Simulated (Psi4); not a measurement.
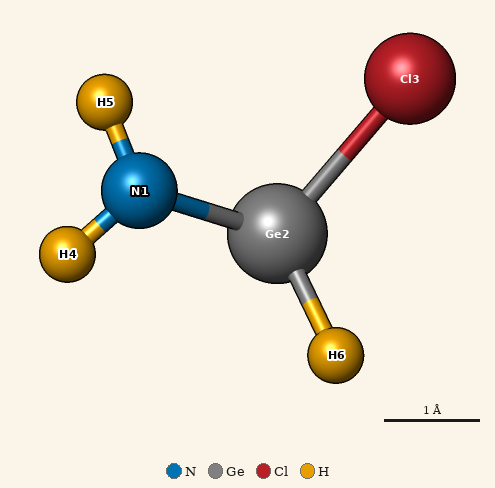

**Figure 1.** The input geometry (ball-and-stick view, seen at a tilt; atoms are numbered from 1 in the order of the input). Sticks mark near contacts.

## Single-point calculation of GeNH₃Cl

System: GeNH₃Cl, multiplicity 2.
Method: HF/def2-SVP, UHF (Psi4 1.11).

The geometry comes from this level: PBE0-D4/def2-TZVP.

## Input file (run.py)
```python
import psi4

psi4.set_memory(1600000000)
psi4.set_num_threads(1)
psi4.core.set_output_file('output.dat', False)

with open('clgeh3n.xyz') as f:
    atoms = ''.join(f.readlines()[2:])
molecule = psi4.geometry('0 2\n' + atoms + 'symmetry c1')

psi4.set_options({
    'basis': 'def2-SVP',
    'reference': 'uhf',
})

e = psi4.energy("scf", molecule=molecule)
print(f'total energy {e:.8f} hartree = {e * 27.211386:.5f} eV')
for k, v in sorted(psi4.core.scalar_variables().items()):
    print(f'{k:45s} {v:18.10f}')
```

## File clgeh3n.xyz
```
6
ClGeH3N
N     -0.446300     0.317900    -0.788300
Ge     0.075400    -0.151000     0.908100
Cl     1.243000    -1.956900     0.623300
H     -0.984500     1.171200    -0.861400
H     -0.888700    -0.414300    -1.327200
H      1.043200     0.969100     1.399300
```

Launched with:
```bash
python run.py
```

## What the program printed
```
=> Loading Basis Set <=

    Name: DEF2-SVP
    Role: ORBITAL
    Keyword: BASIS

         ---------------------------------------------------------
                                   SCF
                              UHF Reference
                        1 Threads,   1525 MiB Core
         ---------------------------------------------------------

  ==> Geometry <==

    Molecular point group: c1
    Full point group: C1

    Geometry (in Angstrom), charge = 0, multiplicity = 2:

       Center              X                  Y                   Z               Mass
    ------------   -----------------  -----------------  -----------------  -----------------
         N           -0.779487846540     0.900838026822    -1.400529208774    14.003074004430
         GE          -0.257787846540     0.431938026822     0.295870791226    73.921177761000
         CL           0.909812153460    -1.373961973178     0.011070791226    34.968852682000
         H           -1.317687846540     1.754138026822    -1.473629208774     1.007825032230
         H           -1.221887846540     0.168638026822    -1.939429208774     1.007825032230
         H            0.710012153460     1.552038026822     0.787070791226     1.007825032230

  Running in c1 symmetry.

  Rotational constants: A =      0.41073  B =      0.11662  C =      0.09303 [cm^-1]
  Rotational constants: A =  12313.51391  B =   3496.30787  C =   2788.88020 [MHz]
  Nuclear repulsion =  259.076800327063836

  Charge       = 0
  Multiplicity = 2
  Electrons    = 59
  Nalpha       = 30
  Nbeta        = 29

  ==> Algorithm <==

  SCF Algorithm Type is DF.
  DIIS enabled.
  MOM disabled.
  Fractional occupation disabled.
  Guess Type is SAD.
  Energy threshold   = 1.00e-06
  Density threshold  = 1.00e-06
  Integral threshold = 1.00e-12

  ==> Primary Basis <==

  Basis Set: DEF2-SVP
    Blend: DEF2-SVP
    Number of shells: 35
    Number of basis functions: 79
    Number of Cartesian functions: 84
    Spherical Harmonics?: true
    Max angular momentum: 2

   => Loading Basis Set <=

    Name: (DEF2-SVP AUX)
    Role: JKFIT
    Keyword: DF_BASIS_SCF

  ==> Integral Setup <==

  DFHelper Memory: AOs need 0.028 GiB; user supplied 1.118 GiB.
  SCF_SUBTYPE=INCORE selected. In-core MEM_DF algorithm will be used.
  Using in-core AOs.

  ==> MemDFJK: Density-Fitted J/K Matrices <==

    J tasked:                   Yes
    K tasked:                   Yes
    wK tasked:                   No
    Memory [MiB]:              1144
    Algorithm:                 Core
    Schwarz Cutoff:           1E-12
    Mask sparsity (%):       2.0189
    Fitting Condition:        1E-10

   => Auxiliary Basis Set <=

  Basis Set: (DEF2-SVP AUX)
    Blend: DEF2-UNIVERSAL-JKFIT
    Number of shells: 141
    Number of basis functions: 525
    Number of Cartesian functions: 679
    Spherical Harmonics?: true
    Max angular momentum: 5

  Minimum eigenvalue in the overlap matrix is 1.7454848851E-02.
  Reciprocal condition number of the overlap matrix is 3.7967363345E-03.
    Using symmetric orthogonalization.

  ==> Pre-Iterations <==

  SCF Guess: Superposition of Atomic Densities via on-the-fly atomic UHF (no occupation information).

   -------------------------
    Irrep   Nso     Nmo
   -------------------------
     A         79      79
   -------------------------
    Total      79      79
   -------------------------

  ==> Iterations <==

                           Total Energy        Delta E     RMS |[F,P]|

   @DF-UHF iter SAD: -2586.16691232100857   -2.58617e+03   0.00000e+00
   @DF-UHF iter   1: -2589.58032907178585   -3.41342e+00   2.61833e-02 ADIIS/DIIS
   @DF-UHF iter   2: -2590.18450032934743   -6.04171e-01   2.06129e-02 ADIIS/DIIS
   @DF-UHF iter   3: -2590.62941396391625   -4.44914e-01   1.43718e-03 ADIIS/DIIS
   @DF-UHF iter   4: -2590.63504361804962   -5.62965e-03   2.98189e-04 ADIIS/DIIS
   @DF-UHF iter   5: -2590.63581933514797   -7.75717e-04   1.45505e-04 ADIIS/DIIS
   @DF-UHF iter   6: -2590.63606695978979   -2.47625e-04   7.32612e-05 DIIS
   @DF-UHF iter   7: -2590.63614534471708   -7.83849e-05   2.99771e-05 DIIS
   @DF-UHF iter   8: -2590.63616127284877   -1.59281e-05   1.61177e-05 DIIS
   @DF-UHF iter   9: -2590.63616602955381   -4.75671e-06   7.90474e-06 DIIS
   @DF-UHF iter  10: -2590.63616741130545   -1.38175e-06   3.76075e-06 DIIS
   @DF-UHF iter  11: -2590.63616773616923   -3.24864e-07   1.16916e-06 DIIS
   @DF-UHF iter  12: -2590.63616776132176   -2.51525e-08   3.77162e-07 DIIS
  Energy and wave function converged.

  ==> Post-Iterations <==

   @Spin Contamination Metric:   9.780260502E-03
   @S^2 Expected:                7.500000000E-01
   @S^2 Observed:                7.597802605E-01
   @S   Expected:                5.000000000E-01
   @S   Observed:                5.000000000E-01

    Orbital Energies [Eh]
    ---------------------

    Alpha Occupied:

       1A   -405.235443     2A   -104.769261     3A    -52.161146
       4A    -46.263182     5A    -46.261682     6A    -46.260677
       7A    -15.564362     8A    -10.532502     9A     -8.008192
      10A     -8.004551    11A     -8.004125    12A     -7.221799
      13A     -5.201656    14A     -5.198117    15A     -5.194803
      16A     -1.675033    17A     -1.672292    18A     -1.670800
      19A     -1.668304    20A     -1.667031    21A     -1.137754
      22A     -1.066411    23A     -0.717851    24A     -0.666136
      25A     -0.545130    26A     -0.509002    27A     -0.484894
      28A     -0.447073    29A     -0.443317    30A     -0.330357

    Alpha Virtual:

      31A      0.127936    32A      0.153080    33A      0.198677
      34A      0.233683    35A      0.247924    36A      0.307798
      37A      0.447985    38A      0.467814    39A      0.504873
      40A      0.535065    41A      0.542845    42A      0.590976
      43A      0.652051    44A      0.776977    45A      0.814374
      46A      0.879462    47A      0.890893    48A      0.973720
      49A      1.037589    50A      1.054953    51A      1.068524
      52A      1.085171    53A      1.091144    54A      1.147210
      55A      1.166638    56A      1.218017    57A      1.249912
      58A      1.256509    59A      1.279473    60A      1.573712
      61A      1.581047    62A      1.737616    63A      1.847329
      64A      1.893139    65A      1.992918    66A      2.087135
      67A      2.160400    68A      2.429187    69A      2.434400
      70A      2.705898    71A      2.790288    72A      2.808586
      73A      2.848439    74A      2.922627    75A      2.972245
      76A      3.050575    77A      3.128295    78A      3.460687
      79A      3.694882

    Beta Occupied:

       1A   -405.233175     2A   -104.768153     3A    -52.159581
       4A    -46.261541     5A    -46.260398     6A    -46.259731
       7A    -15.557231     8A    -10.531306     9A     -8.005387
      10A     -8.003607    11A     -8.002353    12A     -7.216317
      13A     -5.197706    14A     -5.194874    15A     -5.189857
      16A     -1.673544    17A     -1.670621    18A     -1.667357
      19A     -1.666080    20A     -1.664004    21A     -1.118121
      22A     -1.056534    23A     -0.683823    24A     -0.661762
      25A     -0.524739    26A     -0.483089    27A     -0.453582
      28A     -0.438152    29A     -0.410149

    Beta Virtual:

      30A      0.032009    31A      0.150050    32A      0.174363
      33A      0.222531    34A      0.249455    35A      0.251303
      36A      0.319499    37A      0.460617    38A      0.498522
      39A      0.524406    40A      0.554876    41A      0.559999
      42A      0.638968    43A      0.684723    44A      0.790266
      45A      0.823234    46A      0.889875    47A      0.894980
      48A      0.985901    49A      1.051286    50A      1.062311
      51A      1.072700    52A      1.092138    53A      1.105153
      54A      1.156234    55A      1.175795    56A      1.227818
      57A      1.255495    58A      1.260616    59A      1.288555
      60A      1.579348    61A      1.587948    62A      1.746059
      63A      1.862659    64A      1.903433    65A      1.994792
      66A      2.090388    67A      2.172457    68A      2.435163
      69A      2.446197    70A      2.716972    71A      2.800580
      72A      2.826966    73A      2.858514    74A      2.935856
      75A      2.981217    76A      3.056420    77A      3.138780
      78A      3.467370    79A      3.698012

    Final Occupation by Irrep:
              A
    DOCC [    29 ]
    SOCC [     1 ]
    NA   [    30 ]
    NB   [    29 ]

  @DF-UHF Final Energy: -2590.63616776132176

   => Energetics <=

    Nuclear Repulsion Energy =            259.0768003270638360
    One-Electron Energy =               -4122.8302799499469984
    Two-Electron Energy =                1273.1173118615615749
    Total Energy =                      -2590.6361677613217580

  UHF NO Occupations:
  HONO-2 :   28  A 1.9986702
  HONO-1 :   29  A 1.9971066
  HONO-0 :   30  A 1.0000000
  LUNO+0 :   31  A 0.0028934
  LUNO+1 :   32  A 0.0013298
  LUNO+2 :   33  A 0.0003873
  LUNO+3 :   34  A 0.0000972

Computation Completed

Properties will be evaluated at   0.000000,   0.000000,   0.000000 [a0]

Properties computed using the SCF density matrix

 Multipole Moments:

 ------------------------------------------------------------------------------------
     Multipole            Electronic (a.u.)      Nuclear  (a.u.)        Total (a.u.)
 ------------------------------------------------------------------------------------

 L = 1.  Multiply by 2.5417464519 to convert [e a0] to [Debye]
 Dipole X            :         -0.8911158           -0.1292250           -1.0203409
 Dipole Y            :          0.2407193            0.4636322            0.7043515
 Dipole Z            :          5.2514514           -5.2413884            0.0100630
 Magnitude           :                                                    1.2398822

 ------------------------------------------------------------------------------------

	total time  =          0 seconds =       0.00 minutes
```

## Standard output
```
total energy -2590.63616776 hartree = -70494.80075 eV
CURRENT ENERGY                                  -2590.6361677613
CURRENT REFERENCE ENERGY                        -2590.6361677613
DD SOLVATION ENERGY                                 0.0000000000
HF KINETIC ENERGY                                2590.2604704678
HF POTENTIAL ENERGY                             -5180.8966382291
HF TOTAL ENERGY                                 -2590.6361677613
HF VIRIAL RATIO                                     2.0001450423
NUCLEAR REPULSION ENERGY                          259.0768003271
ONE-ELECTRON ENERGY                             -4122.8302799499
PCM POLARIZATION ENERGY                             0.0000000000
PE ENERGY                                           0.0000000000
SCF ITERATION ENERGY                            -2590.6361677613
SCF ITERATIONS                                     12.0000000000
SCF TOTAL ENERGY                                -2590.6361677613
TWO-ELECTRON ENERGY                              1273.1173118616
```

## Summary

| quantity | value |
| --- | --- |
| outcome | converged |
| total energy | −2590.636168 hartree |
| basis functions | 79 |
| ⟨S²⟩ | 0.760 |
| dipole moment | 3.15 D |
| hardware | 1 thread of AMD EPYC (Zen 5), 32 GiB of memory available, shared host |
| wall time | 1.5 s |
| peak memory | 0.23 GiB |
